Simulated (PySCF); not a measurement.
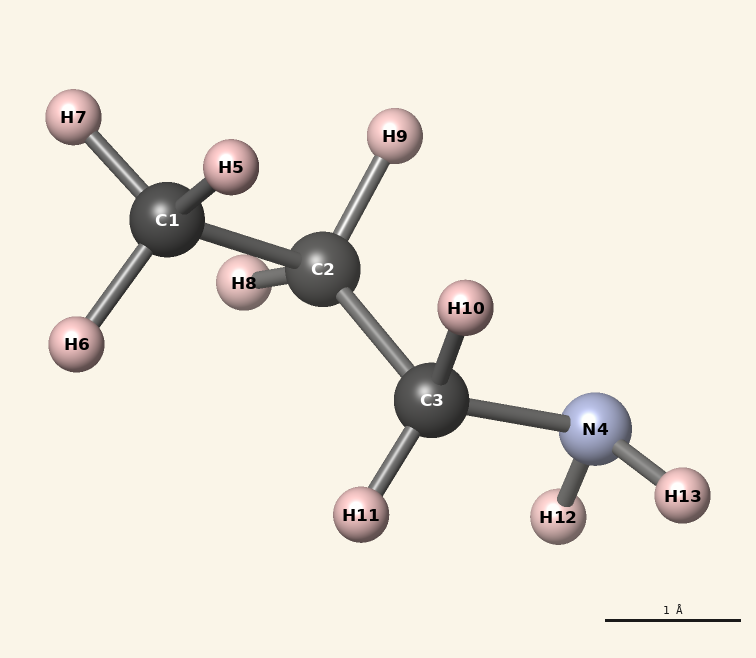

Numbered structure. Geometry: a frame of a GFN2-xTB molecular-dynamics simulation, not a minimum.

List the bonds and their lengths.

| bond | length (Å) | order |
| --- | --- | --- |
| C1–C2 | 1.587 | single |
| C1–H5 | 1.098 | single |
| C1–H6 | 1.174 | single |
| C1–H7 | 1.054 | single |
| C2–C3 | 1.472 | single |
| C2–H8 | 1.095 | single |
| C2–H9 | 1.137 | single |
| C3–N4 | 1.477 | single |
| C3–H10 | 1.150 | single |
| C3–H11 | 1.033 | single |
| N4–H12 | 1.062 | single |
| N4–H13 | 0.991 | single |

Cost: the PBE0/pcSseg-1 NMR shielding run behind this (13 atoms in its input) took 19 s (wall time) on one thread (processor not recorded).
